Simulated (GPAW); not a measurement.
# RbBr: optical spectrum from first principles

Aim: the dielectric function of RbBr, and the optical constants that follow from it. The cell comes from an older database entry, whose edges can differ from later determinations, mostly by under a per cent.

Calculated with GPAW 26.7.0; DFT, RPBE, plane-wave PAW (GPAW data sets), scalar-relativistic, RPA, optical limit.

The database entry behind the starting cell differs from later determinations by our own check (about 0.5 % short), so it need not match the best structure at ambient conditions.

## Step 1: The starting structure

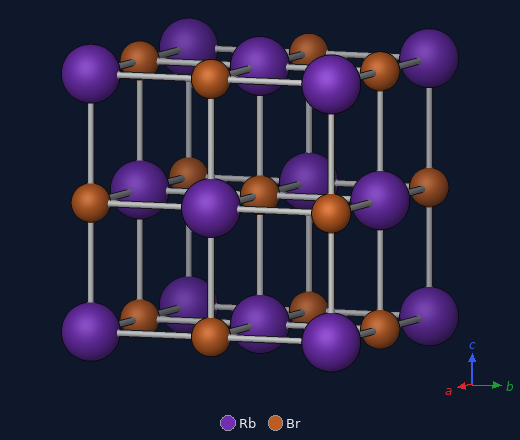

The starting structure, seen slightly off an axis (rubidium purple, bromine orange). This picture shows the conventional cell, with its axes. Some periodic images of atoms are drawn too.

## Step 2: Ground state

The self-consistent density comes first; it also tells whether there is a gap, which decides the occupations and the need for a Drude term.

This step: DFT, RPBE, plane-wave PAW (GPAW data sets), scalar-relativistic, ground state (GPAW 26.7.0).

Input file gs.py:

```python
from ase import Atoms
from ase.dft.bandgap import bandgap
from gpaw import GPAW, PW, FermiDirac

atoms = Atoms(['Rb', 'Br'],
              cell=[[0.000000000000, 3.427000000000, 3.427000000000],
                    [3.427000000000, 0.000000000000, 3.427000000000],
                    [3.427000000000, 3.427000000000, 0.000000000000]],
              scaled_positions=[[0.000000000000, 0.000000000000, 0.000000000000],
                                [0.500000000000, 0.500000000000, 0.500000000000]],
              pbc=[True, True, True])
atoms.calc = GPAW(mode=PW(500), xc='RPBE', kpts={'size': (6, 6, 6), 'gamma': True},
                  occupations=FermiDirac(0.05), maxiter=150, txt='gs.txt')
print('energy (eV)', atoms.get_potential_energy())
print('Fermi level (eV)', atoms.calc.get_fermi_level())
print('valence electrons', atoms.calc.get_number_of_electrons())
print('gap (eV)', bandgap(atoms.calc, output=None)[0])
print('direct gap (eV)', bandgap(atoms.calc, direct=True, output=None)[0])
atoms.calc.write('gs.gpw')
```

Started as:

```
$ OMP_NUM_THREADS=1 python gs.py
```

Numbers of over 12 decimals in the logs are rounded to 6 here.

What it wrote:

```text
__  _  _
 | _ |_)|_||  |
 |__||  | ||/\| - 26.7.0

Versions:
  Python: 3.12.14
  ASE:    3.29.0
  Numpy:  2.5.5
  Scipy:  1.18.1
  Libxc:  7.0.0

Input parameters:
  mode=PW(ecut=500.0),
  kpts=MonkhorstPack(size=(6, 6, 6), gamma=True),
  maxiter=150,
  occupations=Occupations(name='fermi-dirac', width=0.05, fixmagmom=False),
  xc=XC(name='RPBE')

Diagonalizing LCAO Hamiltonian
Converting LCAO to pw mode

                  Br

       Rb

Atoms  # Å, Bohr magnetons
|   | symbol |        x |        y |        z |    initial magnetic moments |
| 0 |     Rb | 0.000000 | 0.000000 | 0.000000 | ( 0.0000,  0.0000,  0.0000) |
| 1 |     Br | 3.427000 | 3.427000 | 3.427000 | ( 0.0000,  0.0000,  0.0000) |

Unit cell  # Å
| periodic |        x |        y |        z |  lengths |    angles |
|      yes | 0.000000 | 3.427000 | 3.427000 | 4.846510 | 60.000000 |
|      yes | 3.427000 | 0.000000 | 3.427000 | 4.846510 | 60.000000 |
|      yes | 3.427000 | 3.427000 | 0.000000 | 4.846510 | 60.000000 |

Number of symmetries: 48
Symmetry operations  # r_c * U_cc + t_c -> r_c
|    | kind |            matrix            |
|  0 |  σ   |  1, 0, 0,  1, 0,-1,  1,-1, 0 |
|  1 |  C2  |  1, 0, 0,  1,-1, 0,  1, 0,-1 |
|  2 |  E   |  1, 0, 0,  0, 1, 0,  0, 0, 1 |
|  3 |  σ   |  1, 0, 0,  0, 0, 1,  0, 1, 0 |
|  4 |  C4  |  1, 0,-1,  1, 0, 0,  1,-1, 0 |
|  5 |  S6  |  1, 0,-1,  1,-1, 0,  1, 0, 0 |
|  6 |  σ   |  1, 0,-1,  0, 1,-1,  0, 0,-1 |
|  7 |  C3  |  1, 0,-1,  0, 0,-1,  0, 1,-1 |
|  8 |  S6  |  1,-1, 0,  1, 0, 0,  1, 0,-1 |
|  9 |  C4  |  1,-1, 0,  1, 0,-1,  1, 0, 0 |
| 10 |  C3  |  1,-1, 0,  0,-1, 1,  0,-1, 0 |
| 11 |  σ   |  1,-1, 0,  0,-1, 0,  0,-1, 1 |
| 12 |  σ   |  0, 1, 0,  1, 0, 0,  0, 0, 1 |
| 13 |  C4  |  0, 1, 0,  0, 1,-1, -1, 1, 0 |
| 14 |  C3  |  0, 1, 0,  0, 0, 1,  1, 0, 0 |
| 15 |  S6  |  0, 1, 0, -1, 1, 0,  0, 1,-1 |
| 16 |  C2  |  0, 1,-1,  1, 0,-1,  0, 0,-1 |
| 17 |  σ   |  0, 1,-1,  0, 1, 0, -1, 1, 0 |
| 18 |  S4  |  0, 1,-1,  0, 0,-1,  1, 0,-1 |
| 19 |  C4  |  0, 1,-1, -1, 1, 0,  0, 1, 0 |
| 20 |  C3  |  0, 0, 1,  1, 0, 0,  0, 1, 0 |
| 21 |  σ   |  0, 0, 1,  0, 1, 0,  1, 0, 0 |
| 22 |  S6  |  0, 0, 1,  0,-1, 1, -1, 0, 1 |
| 23 |  C4  |  0, 0, 1, -1, 0, 1,  0,-1, 1 |
| 24 |  S4  |  0, 0,-1,  1, 0,-1,  0, 1,-1 |
| 25 |  C3  |  0, 0,-1,  0, 1,-1,  1, 0,-1 |
| 26 |  C2  |  0, 0,-1,  0,-1, 0, -1, 0, 0 |
| 27 |  S6  |  0, 0,-1, -1, 0, 0,  0,-1, 0 |
| 28 |  S4  |  0,-1, 1,  1,-1, 0,  0,-1, 0 |
| 29 |  C4  |  0,-1, 1,  0, 0, 1, -1, 0, 1 |
| 30 |  C2  |  0,-1, 1,  0,-1, 0,  1,-1, 0 |
| 31 |  σ   |  0,-1, 1, -1, 0, 1,  0, 0, 1 |
| 32 |  C3  |  0,-1, 0,  1,-1, 0,  0,-1, 1 |
| 33 |  S6  |  0,-1, 0,  0, 0,-1, -1, 0, 0 |
| 34 |  S4  |  0,-1, 0,  0,-1, 1,  1,-1, 0 |
| 35 |  C2  |  0,-1, 0, -1, 0, 0,  0, 0,-1 |
| 36 |  C2  | -1, 1, 0,  0, 1, 0,  0, 1,-1 |
| 37 |  S6  | -1, 1, 0,  0, 1,-1,  0, 1, 0 |
| 38 |  S4  | -1, 1, 0, -1, 0, 1, -1, 0, 0 |
| 39 |  C3  | -1, 1, 0, -1, 0, 0, -1, 0, 1 |
| 40 |  S6  | -1, 0, 1,  0, 0, 1,  0,-1, 1 |
| 41 |  C2  | -1, 0, 1,  0,-1, 1,  0, 0, 1 |
| 42 |  C3  | -1, 0, 1, -1, 1, 0, -1, 0, 0 |
| 43 |  S4  | -1, 0, 1, -1, 0, 0, -1, 1, 0 |
| 44 |  C2  | -1, 0, 0,  0, 0,-1,  0,-1, 0 |
| 45 |  i   | -1, 0, 0,  0,-1, 0,  0, 0,-1 |
| 46 |  σ   | -1, 0, 0, -1, 1, 0, -1, 0, 1 |
| 47 |  C2  | -1, 0, 0, -1, 0, 1, -1, 1, 0 |

BZ-sampling:
  Number of BZ points: 216
  Number of IBZ points: 16

  Monkhorst-Pack size: [6, 6, 6]
  Monkhorst-Pack shift: [0.083333, 0.083333, 0.083333]

K-points  # in reciprocal-cell coordinates
|     |                                coordinates |     weight |
|   0 | (  0.00000000,   0.00000000,   0.00000000) | 0.00462963 |
|   1 | (  0.16666667,   0.16666667,   0.00000000) | 0.02777778 |
|   2 | (  0.16666667,   0.16666667,   0.16666667) | 0.03703704 |
|   3 | (  0.33333333,   0.16666667,   0.16666667) | 0.05555556 |
|   4 | (  0.33333333,   0.33333333,  -0.33333333) | 0.05555556 |
|   5 | (  0.33333333,   0.33333333,   0.00000000) | 0.02777778 |
|   6 | (  0.33333333,   0.33333333,   0.16666667) | 0.11111111 |
|   7 | (  0.33333333,   0.33333333,   0.33333333) | 0.03703704 |
|   8 | (  0.50000000,   0.33333333,  -0.33333333) | 0.11111111 |
|   9 | (  0.50000000,   0.33333333,  -0.16666667) | 0.05555556 |
| ... |                                            |            |
|  15 | (  0.50000000,   0.50000000,   0.50000000) | 0.01851852 |

Plane wave coefficients: 2085
Cutoff: 500.0 eV

Spin-components: 1 (collinear spins)
Bands:           9
Projectors:      10
Spin-degeneracy: 2
Datatype:        complex128

Parallelization:
  kpt:    1
  domain: 1
  band:   1

Density:
  Valence electrons: 16.0
  Components: 1
  Grid points: [25 25 25]
  Charge: 0.0  # |e|

Potential:
  Grid points: [25 25 25]

species:
  Rb:
    name:    Rubidium
    id:
    Z:       37.0
    valence: 9
    core:    28
    charge:  0.0  # [|e|]
    compensation charges:
      type: gauss
      rc: 0.38  # [Å]
      lmax: 2
    cutoffs:
      filter: 2.43  # [Å]
      core: 1.99  # [Å]
    projectors
    | kind |    occ | energy [eV] | rcut [Å] |
    |   4s |  2.000 |     -31.890 |    1.376 |
    |   5s |  1.000 |      -2.175 |    1.376 |
    |   4p |  6.000 |     -15.988 |    1.270 |
    |    p |        |      11.223 |    1.270 |
    |    d |        |       0.000 |    1.217 |

    Using partial waves for Rb as LCAO basis

  Br:
    name:    Bromine
    id:
    Z:       35.0
    valence: 7
    core:    28
    charge:  0.0  # [|e|]
    compensation charges:
      type: gauss
      rc: 0.35  # [Å]
      lmax: 2
    cutoffs:
      filter: 1.98  # [Å]
      core: 2.38  # [Å]
    projectors
    | kind |    occ | energy [eV] | rcut [Å] |
    |   4s |  2.000 |     -20.068 |    1.111 |
    |   4p |  5.000 |      -7.830 |    1.111 |
    |    s |        |       7.144 |    1.111 |
    |    p |        |      19.381 |    1.111 |
    |    d |        |       0.000 |    1.111 |

    Using partial waves for Br as LCAO basis

Reference energy: -152019.012781  # eV

eigensolver:
  PPCG
  Converge bands: occupied
  niter=2

density mixing:
  MSR1-Mixer
  Pratt-step length: 0.05
  Maximum mixing coefficient: 0.75
  Old densities: 10
  SVD Regularization: 0.005
  Good broyden scale: 1.0
  Trust region scale: 1.0
  Backstep threshold: 4.0
  History deletion threshold: 6.0
  Fourier metric: weight=20.0, sigma=0.015

occupation numbers:
  Fermi-Dirac:
    width: 0.0500  # eV

poisson solver:
  ecut: 4000.0  # eV

xc functional:
  name: RPBE with 2 nearest neighbor stencil

convergence criteria:
- Maximum [total energy] change in last 3 cyles: 0.0005 eV / valence electron
- Maximum integral of absolute [dens]ity change: 0.0001 electrons / valence electron
- Maximum integral of absolute [eigenst]ate change: 4e-08 eV^2 / valence electron
maximum number of iterations: 150

SCF iterations
|iter     |      energy | eigst |  dens |
|iter:   1||   -5.804442 | -1.06 |       |
|iter:   2||   -5.772933 | -2.98 | -1.26 |
|iter:   3||   -5.664601 | -1.78 | -1.30 |
|iter:   4||   -5.677140 | -3.26 | -1.71 |
|iter:   5||   -5.682349 | -3.80 | -2.08 |
|iter:   6||   -5.682610c| -5.00 | -2.93 |
|iter:   7||   -5.682657c| -5.54 | -3.36 |
|iter:   8||   -5.682658c| -7.06 | -4.35c|
|iter:   9||   -5.682658c| -7.71c| -4.82c|

Converged in 9 steps
SCF loop duration: 3.703 s (0.411 s/step)
Energy contributions relative to reference atoms: (reference = -152019.012781)

Energy contributions:
  Kinetic:          12.482239
  Coulomb:         -11.397665
  Zero:             -0.064061
  External:          0.000000
  Xc:               -6.703171
  Entropy:          -0.000000
  Spinorbit:         0.000000
  ----------------------------
  Free energy:      -5.682658
  Extrapolated:     -5.682658

dipole moment: (-26.332998, -26.332998, -26.332998)  # |e|*Ang

Fermi level: 1.848
Eigenvalues  # (at kpt = [0.000, 0.000, 0.000])
| band index |      eig [eV] | occ [0-2] |
|          0 |       -24.404 |     2.000 |
|          1 |       -12.067 |     2.000 |
|          2 |        -8.499 |     2.000 |
|          3 |        -8.499 |     2.000 |
|          4 |        -8.499 |     2.000 |
|          5 |         0.055 |     2.000 |
|          6 |         0.055 |     2.000 |
|          7 |         0.055 |     2.000 |
|          8 |         4.760 |     0.000 |

Gap: 4.705 eV
Transition (v -> c):
  (s=0, k=0, n=7, [0.00, 0.00, 0.00]) -> (s=0, k=0, n=8, [0.00, 0.00, 0.00])
No difference between direct/indirect transitions

--- standard output ---
energy (eV) -5.682658
Fermi level (eV) 1.848421
valence electrons 16.0
gap (eV) 4.705216
direct gap (eV) 4.705216
```

Run time: 4.9 s. Hardware: 1 thread of Arm Neoverse V2, shared host; peak memory 0.15 GiB.

Read-outs, printed or worked out from the files:

```
energy                 : -5.683 eV
Fermi energy           : 1.848 eV
gap on the k-mesh      : 4.705 eV
direct gap on the mesh : 4.705 eV
electrons              : 16
```

There is a gap, 4.71 eV on this mesh (points off the mesh can give less), so no carriers' term is needed.

## Step 3: Bands for the response

The response needs many more empty bands than the density does.

This step: DFT, RPBE, plane-wave PAW (GPAW data sets), scalar-relativistic, bands at fixed density (GPAW 26.7.0).

Input file nscf.py:

```python
from ase.dft.bandgap import bandgap
from gpaw import GPAW, FermiDirac

calc = GPAW('gs.gpw').fixed_density(kpts={'size': (12, 12, 12), 'gamma': True}, nbands=53, convergence={'bands': 47},
                                    occupations=FermiDirac(0.001), txt='nscf.txt')
print('gap (eV)', bandgap(calc, output=None)[0])
print('direct gap (eV)', bandgap(calc, direct=True, output=None)[0])
print('top band over the Fermi level (eV)', min(calc.get_eigenvalues(kpt=k)[46] for k in range(len(calc.get_ibz_k_points()))) - calc.get_fermi_level())
calc.write('full.gpw', mode='all')
```

Started as:

```
$ OMP_NUM_THREADS=1 python nscf.py
```

What it wrote:

```text
Diagonalizing LCAO Hamiltonian
Converting LCAO to pw mode
convergence criteria:
- Maximum integral of absolute [eigenst]ate change: 4e-08 eV^2 / valence electron
maximum number of iterations: 150

SCF iterations
|iter     |      energy | eigst |  dens |
|iter:   1||             | +3.87 |       |
|iter:   2||             | +2.54 |       |
|iter:   3||             | +1.47 |       |
|iter:   4||             | +0.12 |       |
|iter:   5||             | -1.09 |       |
|iter:   6||             | -2.14 |       |
|iter:   7||             | -3.02 |       |
|iter:   8||             | -4.02 |       |
|iter:   9||             | -4.90 |       |
|iter:  10||             | -5.92 |       |
|iter:  11||             | -6.70 |       |
|iter:  12||             | -7.27 |       |
|iter:  13||             | -7.78c|       |
SCF steps: 13
  __  _  _
 | _ |_)|_||  |
 |__||  | ||/\| - 26.7.0

Versions:
  Python: 3.12.14
  ASE:    3.29.0
  Numpy:  2.5.5
  Scipy:  1.18.1
  Libxc:  7.0.0

Input parameters:
  mode=PW(ecut=500.0),
  convergence={'bands': 47},
  gpts=array([25, 25, 25]),
  kpts=MonkhorstPack(size=(12, 12, 12), gamma=True),
  maxiter=150,
  nbands=53,
  occupations=Occupations(name='fermi-dirac', width=0.001, fixmagmom=False),
  parallel={},
  xc=XC(name='RPBE')

--- standard output ---
gap (eV) 4.705216
direct gap (eV) 4.705216
top band over the Fermi level (eV) 30.583498
```

Elapsed: 2 min, on 1 thread; peak memory 0.3 GiB.

(Continued in part 2 of 2.)

[Machine, clock and banner lines and Python warnings are left out of the logs.]

[Logs are printed without paths, hosts, clocks, repeated set-up lines and the standing remarks that a program may print on its own settings, such as how far it seeks lower states.]

[Hosts, paths, dates, database ids (printed as entryN), source tags and the programs' standing remarks are cut or masked in the printed files.]
